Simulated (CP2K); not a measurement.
# C 1s spectrum of 3-methylthiophene

The C K edge of one free molecule of 3-methylthiophene (C₅H₆S), computed by linear-response time-dependent DFT in CP2K (PBE with 45 % exact exchange, aug-cc-pVDZ basis) at a relaxed geometry; the core level is corrected by the GW2X method. Each line is drawn as a Gaussian of 0.4 eV full width. Dashed lines mark the ionisation thresholds.

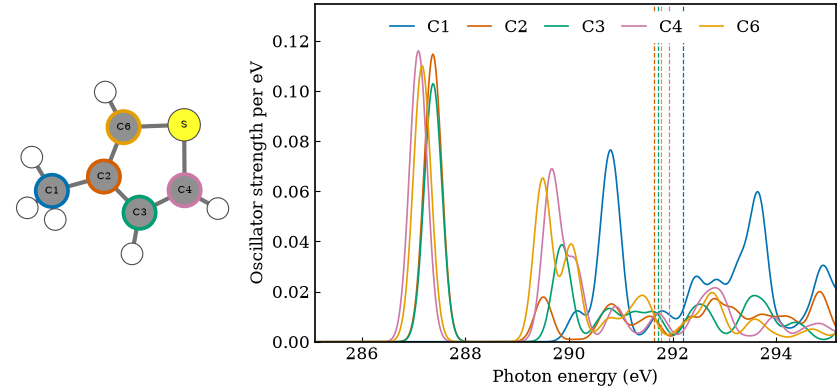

The first maxima lie at 287.1 eV for C4 (bonded to C, S and H), 287.2 eV for C6 (bonded to C, S and H), 287.4 eV for C2 (bonded to three C), 287.4 eV for C3 (bonded to two C and H) and 290.2 eV, a weak one, for C1 (bonded to C and three H). The level of C1 is the deepest: its ionisation energy, 292.2 eV, exceeds that of C2 by 0.5 eV. Against measured spectra such C 1s lines come out up to 2.5 eV too high, by how much varies from molecule to molecule. Vibrations aren't included. Lines above the threshold stand for a continuum and depend on the basis set.

Run time: 49 s on 2 threads of Arm Neoverse V2, shared host (CP2K, core-level spectrum, PBEh(45%), all-electron, C5H6S, 12 atoms, basis aug-cc-pVDZ).
